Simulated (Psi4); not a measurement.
**[CHO2]− (formate(1-)) at 5 levels**

We compute a comparison of 5 runs (BLYP/cc-pVTZ, M06-2X/cc-pVTZ, PBE/cc-pVTZ, PBE0/cc-pVTZ, r2SCAN/cc-pVTZ) of [CHO2]− (formate(1-)). 

The calculation is run with Psi4 1.11.

### Step 1. Starting point

The species is [CHO2]− (4 atoms), meant as a singlet with charge -1. SMILES: `O=C[O-]`. One bond was lengthened or shortened from a relaxed shape.

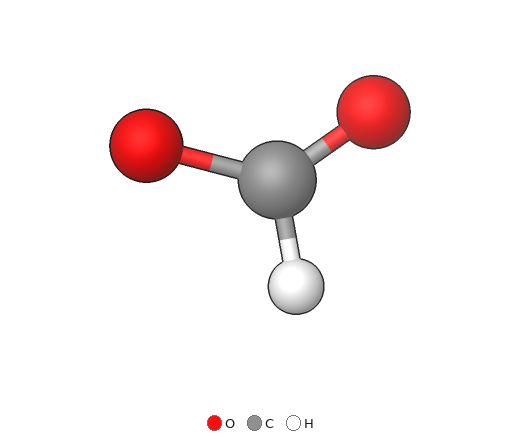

Viewed from a chosen angle; oxygen red, carbon grey, hydrogen white.

### Step 2. Energy and forces at BLYP/cc-pVTZ (run 1)

Input file run.py:

```python
import psi4

psi4.set_memory(2200000000)
psi4.set_num_threads(1)
psi4.core.set_output_file('psi4.out', False)

m = psi4.geometry("""
-1 1
O
C 1 1.4325
O 2 1.245602 1 130.44451
H 2 1.1386 3 114.77824 1 179.99878
symmetry c1
no_reorient
no_com
""")

options = {'reference': 'rks', 'puream': True, 'e_convergence': 1e-09, 'd_convergence': 1e-08, 'scf_type': 'pk', 'dft_radial_points': 99, 'dft_spherical_points': 590}
psi4.set_options(options)

energy_value, wavefunction = psi4.gradient("blyp/cc-pVTZ", molecule=m, return_wfn=True)
print('gradient / Eh bohr^-1')
print(energy_value.np.round(6))
print(f'energy = {wavefunction.energy():.10f} Eh')
```

On the command line:

```
python run.py
```

psi4.out:

```text
[...]
  Running in c1 symmetry.
[...]
  Nuclear repulsion =   58.889905263100673
[...]
  Multiplicity = 1
[...]
  Nalpha       = 12
  Nbeta        = 12
[...]
    Number of basis functions: 104
[...]
   @RKS iter   1:  -188.87434067951082   -3.32189e-01   9.13902e-03 ADIIS/DIIS
[...]
   @RKS iter  12:  -189.22217135783112   -8.81073e-12   5.92609e-09 DIIS
[...]
    Orbital Energies [Eh]
    ---------------------
    Doubly Occupied:
       1A    -18.515499     2A    -18.482560     3A     -9.776390
       4A     -0.690435     5A     -0.566836     6A     -0.265042
       7A     -0.152999     8A     -0.111985     9A     -0.102503
      10A      0.022637    11A      0.025473    12A      0.050234
[...]
  @RKS Final Energy:  -189.22217135783112
   => Energetics <=
    Nuclear Repulsion Energy =             58.8899052631006725
    One-Electron Energy =                -382.4937278311291493
    Two-Electron Energy =                 157.4633553463974636
    DFT Exchange-Correlation Energy =     -23.0817041362000985
    Empirical Dispersion Energy =           0.0000000000000000
    VV10 Nonlocal Energy =                  0.0000000000000000
    Total Energy =                       -189.2221713578311153
[...]
  -Total Gradient:
     Atom            X                  Y                   Z
    ------   -----------------  -----------------  -----------------
       1       -0.000000617685    -0.001239920640    -0.106497564460
       2        0.000002231333     0.000277445265     0.093483194172
       3       -0.000000859256     0.002535624489     0.005226865894
       4       -0.000000754870    -0.001567388405     0.007778074350
[...]
```

On the terminal:

```text
gradient / Eh bohr^-1
[[-1.00000e-06 -1.24000e-03 -1.06498e-01]
 [ 2.00000e-06  2.77000e-04  9.34830e-02]
 [-1.00000e-06  2.53600e-03  5.22700e-03]
 [-1.00000e-06 -1.56700e-03  7.77800e-03]]
energy = -189.2221713578 Eh
```

It took 23 s on 1 thread of Intel Xeon Platinum 8259CL at 2.50GHz (Skylake/Cascade Lake), shared host; peak memory 1.1 GiB.

### Step 3. Energy and forces at M06-2X/cc-pVTZ (run 2)

Input file cho2.xyz:

```xyz
4
CHO2
O     -1.360117     0.027465     0.479906
C     -0.008510    -0.020630     0.007780
O      0.790720    -0.973690    -0.058790
H      0.401570     0.973130    -0.367300
```

Input file calc.py:

```python
import psi4

psi4.set_memory('2200 MB')
psi4.set_num_threads(1)
psi4.set_output_file('run.log', False)

with open('cho2.xyz') as f:
    atoms = ''.join(f.readlines()[2:])
m = psi4.geometry('-1 1\n' + atoms + 'symmetry c1\nno_reorient\nno_com')

options = {'basis': 'cc-pVTZ', 'reference': 'rks', 'puream': True, 'e_convergence': 1e-09, 'd_convergence': 1e-08, 'scf_type': 'pk', 'dft_radial_points': 99, 'dft_spherical_points': 590}
psi4.set_options(options)

e_tot = psi4.gradient("m06-2x", molecule=m)
print('gradient / Eh bohr^-1')
print(e_tot.np.round(6))
```

On the command line:

```
python calc.py
```

run.log:

```text
[...]
  Running in c1 symmetry.
[...]
  Nuclear repulsion =   58.889904980791300
[...]
  Multiplicity = 1
[...]
  Nalpha       = 12
  Nbeta        = 12
[...]
    Number of basis functions: 104
[...]
   @RKS iter   1:  -188.96992842900414   -7.82685e-01   6.96898e-03 ADIIS/DIIS
[...]
   @RKS iter  12:  -189.16872736262968   -4.09273e-12   1.95844e-09 DIIS
[...]
    Orbital Energies [Eh]
    ---------------------
    Doubly Occupied:
       1A    -19.370769     2A    -19.331594     3A    -10.426630
       4A     -0.914477     5A     -0.776715     6A     -0.423937
       7A     -0.299107     8A     -0.248836     9A     -0.233927
      10A     -0.102432    11A     -0.085442    12A     -0.080800
[...]
  @RKS Final Energy:  -189.16872736262968
   => Energetics <=
    Nuclear Repulsion Energy =             58.8899049807913002
    One-Electron Energy =                -382.3323844135450145
    Two-Electron Energy =                 145.3869952202881848
    DFT Exchange-Correlation Energy =     -11.1132431501641467
    Empirical Dispersion Energy =           0.0000000000000000
    VV10 Nonlocal Energy =                  0.0000000000000000
    Total Energy =                       -189.1687273626296815
[...]
  -Total Gradient:
     Atom            X                  Y                   Z
    ------   -----------------  -----------------  -----------------
       1       -0.128620766660     0.004210305274     0.045013172911
       2        0.093635129724     0.008791129545    -0.035497855430
       3        0.024288577659    -0.019605265632    -0.004173855134
       4        0.010718263076     0.006595873744    -0.005347212368
[...]
```

On the terminal:

```text
gradient / Eh bohr^-1
[[-0.128621  0.00421   0.045013]
 [ 0.093635  0.008791 -0.035498]
 [ 0.024289 -0.019605 -0.004174]
 [ 0.010718  0.006596 -0.005347]]
```

Wall time 46 s (1 thread of Intel Xeon Platinum 8259CL at 2.50GHz (Skylake/Cascade Lake), shared host); peak memory 0.96 GiB.

Run 3 isn't shown in full; the table further down has it.

### Step 4. Energy and forces at PBE0/cc-pVTZ (run 4)

Input file run.py:

```python
import psi4

psi4.set_memory(2200000000)
psi4.set_num_threads(1)
psi4.core.set_output_file('output.dat', False)

molecule = psi4.geometry("""
-1 1
O     -1.360117     0.027465     0.479906
C     -0.008510    -0.020630     0.007780
O      0.790720    -0.973690    -0.058790
H      0.401570     0.973130    -0.367300
units angstrom
symmetry c1
no_reorient
no_com
""")

psi4.set_options({
    'reference': 'rks',
    'puream': True,
    'e_convergence': 1e-09,
    'd_convergence': 1e-08,
    'scf_type': 'pk',
    'dft_radial_points': 99,
    'dft_spherical_points': 590,
})

E = psi4.gradient('pbe0/cc-pVTZ')
print('gradient / Eh bohr^-1')
print(E.np.round(6))
```

On the command line:

```
python run.py
```

output.dat:

```text
[...]
  Running in c1 symmetry.
[...]
  Nuclear repulsion =   58.889904980791300
[...]
  Multiplicity = 1
[...]
  Nalpha       = 12
  Nbeta        = 12
[...]
    Number of basis functions: 104
[...]
   @RKS iter   1:  -188.79005528724025   -6.04494e-01   7.66289e-03 DIIS/ADIIS
[...]
   @RKS iter  11:  -189.03221006424218   -1.44951e-12   7.57025e-09 DIIS
[...]
    Orbital Energies [Eh]
    ---------------------
    Doubly Occupied:
       1A    -18.951656     2A    -18.916264     3A    -10.103424
       4A     -0.817819     5A     -0.685599     6A     -0.351402
       7A     -0.230539     8A     -0.184981     9A     -0.169657
      10A     -0.040521    11A     -0.030681    12A     -0.015641
[...]
  @RKS Final Energy:  -189.03221006424218
   => Energetics <=
    Nuclear Repulsion Energy =             58.8899049807913002
    One-Electron Energy =                -382.4496945933075835
    Two-Electron Energy =                 151.9026778009962015
    DFT Exchange-Correlation Energy =     -17.3750982527221112
    Empirical Dispersion Energy =           0.0000000000000000
    VV10 Nonlocal Energy =                  0.0000000000000000
    Total Energy =                       -189.0322100642421788
[...]
  -Total Gradient:
     Atom            X                  Y                   Z
    ------   -----------------  -----------------  -----------------
       1       -0.125874371747     0.003756141057     0.044135773183
       2        0.093884973805     0.010058219961    -0.035878385199
       3        0.022243233191    -0.017578417070    -0.003908746189
       4        0.009739825579     0.003768209196    -0.004347330028
[...]
```

The script printed:

```text
gradient / Eh bohr^-1
[[-0.125874  0.003756  0.044136]
 [ 0.093885  0.010058 -0.035878]
 [ 0.022243 -0.017578 -0.003909]
 [ 0.00974   0.003768 -0.004347]]
```

It took 26 s on 1 thread of Intel Xeon Platinum 8259CL at 2.50GHz (Skylake/Cascade Lake), shared host; peak memory 1.1 GiB.

### Step 5. Energy and forces at r2SCAN/cc-pVTZ (run 5)

Input file input.dat:

```
memory 2200 mb

molecule molecule1 {
  -1 1
  O
  C 1 1.4325
  O 2 1.245602 1 130.44451
  H 2 1.1386 3 114.77824 1 179.99878
  units angstrom
  symmetry c1
  no_reorient
  no_com
}

set {
  puream               true
  e_convergence        1e-09
  d_convergence        1e-08
  scf_type             pk
  dft_radial_points    99
  dft_spherical_points 590
}

result, w = gradient("r2scan/cc-pVTZ", return_wfn=True)
oeprop(w, "DIPOLE", "MULLIKEN_CHARGES", "QUADRUPOLE")
```

On the command line:

```
psi4 -n 1 input.dat output.dat
```

output.dat:

```text
[...]
  Running in c1 symmetry.
[...]
  Nuclear repulsion =   58.889905263100673
[...]
  Multiplicity = 1
[...]
  Nalpha       = 12
  Nbeta        = 12
[...]
    Number of basis functions: 104
[...]
   @RKS iter   1:  -188.87288992398663   -4.68968e-01   8.11077e-03 DIIS/ADIIS
[...]
   @RKS iter  12:  -189.14920791587144   -1.19371e-12   1.94589e-09 DIIS
[...]
  @RKS Final Energy:  -189.14920791587144
   => Energetics <=
    Nuclear Repulsion Energy =             58.8899052631006725
    One-Electron Energy =                -382.4760380619014768
    Two-Electron Energy =                 157.4516026158034094
    DFT Exchange-Correlation Energy =     -23.0146777328740342
    Empirical Dispersion Energy =           0.0000000000000000
    VV10 Nonlocal Energy =                  0.0000000000000000
    Total Energy =                       -189.1492079158714432
[...]
  -Total Gradient:
     Atom            X                  Y                   Z
    ------   -----------------  -----------------  -----------------
       1       -0.000000647228    -0.000579915055    -0.123697203001
       2        0.000002404694     0.008890342003     0.096958826048
       3       -0.000000896564    -0.010075575135     0.017197457663
       4       -0.000000859218     0.001710545319     0.009488422440
[...]
  Mulliken Charges: (a.u.)
   Center  Symbol    Alpha    Beta     Spin     Total
       1     O     4.31641  4.31641  0.00000 -0.63282
       2     C     2.86735  2.86735  0.00000  0.26529
       3     O     4.23393  4.23393  0.00000 -0.46787
       4     H     0.58230  0.58230  0.00000 -0.16460
   Total alpha = 12.00000, Total beta = 12.00000, Total charge = -1.00000
    Psi4 run time: 0:00:46.50
```

Wall time 48 s (1 thread of Intel Xeon Platinum 8259CL at 2.50GHz (Skylake/Cascade Lake), shared host); peak memory 0.96 GiB.

### Step 6. The series

| run | level | task | energy (Eh) | HOMO energy (eV) | LUMO energy (eV) | HOMO–LUMO gap (eV) | wall time |
| --- | --- | --- | --- | --- | --- | --- | --- |
| 1 | BLYP/cc-pVTZ | gradient | -189.222171 | 1.37 | 5.76 | 4.40 | 23 s |
| 2 | M06-2X/cc-pVTZ | gradient | -189.168727 | -2.20 | 7.73 | 9.93 | 46 s |
| 3 | PBE/cc-pVTZ | energy | -189.047689 | 1.28 | 5.67 | 4.39 | 15 s |
| 4 | PBE0/cc-pVTZ | gradient | -189.032210 | -0.43 | 6.73 | 7.16 | 26 s |
| 5 | r2SCAN/cc-pVTZ | gradient | -189.149208 | 0.91 | 5.85 | 4.94 | 48 s |

### Step 7. What came out

| quantity | value |
| --- | --- |
| run 5: total energy | -189.14921 Eh |
| run 5: HOMO energy | 0.91 eV |
| run 5: LUMO energy | 5.85 eV |
| run 5: HOMO–LUMO gap (to an unbound level, set by the basis) | 4.94 eV |
| run 5: largest force on an atom | 6.361 eV/Å |

The HOMO–LUMO gap runs from 4.39 eV (PBE/cc-pVTZ) to 9.93 eV (M06-2X/cc-pVTZ). The empty levels of an anion lie above zero and hang on the basis. Totals of different functionals can't be ranked against each other. In runs 1, 3, 5 the HOMO lies above zero, so the outermost electron may be held by the basis alone. All runs together took 2.6 min, the longest 48 s.
